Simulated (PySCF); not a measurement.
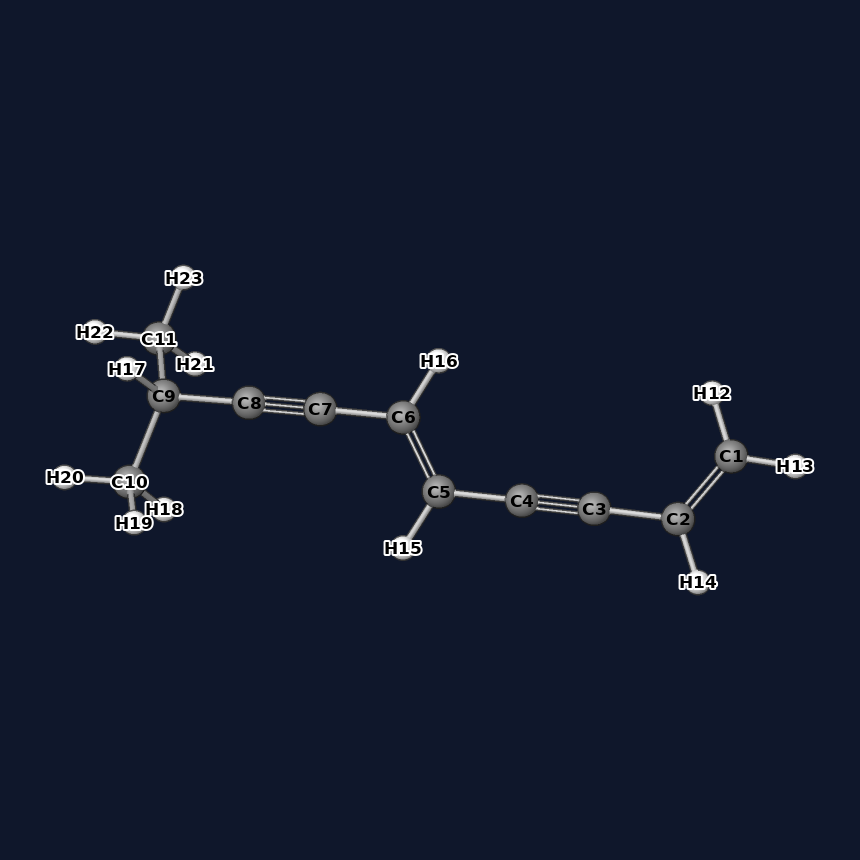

The questions are on IAO charges. The geometry was computed by an optimisation with GFN2-xTB. No frequency run is at hand to confirm it as a minimum. Level of theory: PBE0/pcSseg-1, gas phase (PySCF 2.14.0).

Question: Which atom carries the highest charge (most positive or least negative)?

Answer: H14, H15, H16 (0.17 e).

Question: And the lowest?

Answer: C10, C11 (−0.41 e).

List the IAO charges.

| atom | value (e) |
| --- | --- |
| C1 | −0.29 |
| C2 | −0.15 |
| C3 | −0.04 |
| C4 | −0.05 |
| C5 | −0.15 |
| C6 | −0.14 |
| C7 | −0.07 |
| C8 | −0.04 |
| C9 | −0.11 |
| C10 | −0.41 |
| C11 | −0.41 |
| H12 | 0.16 |
| H13 | 0.16 |
| H14 | 0.17 |
| H15 | 0.17 |
| H16 | 0.17 |
| H17 | 0.16 |
| H18 | 0.14 |
| H19 | 0.15 |
| H20 | 0.14 |
| H21 | 0.14 |
| H22 | 0.14 |
| H23 | 0.15 |

Time and hardware: the PBE0/pcSseg-1 NMR shielding run behind this (23 atoms in its input) took 55 s of wall time on one thread (processor not recorded).
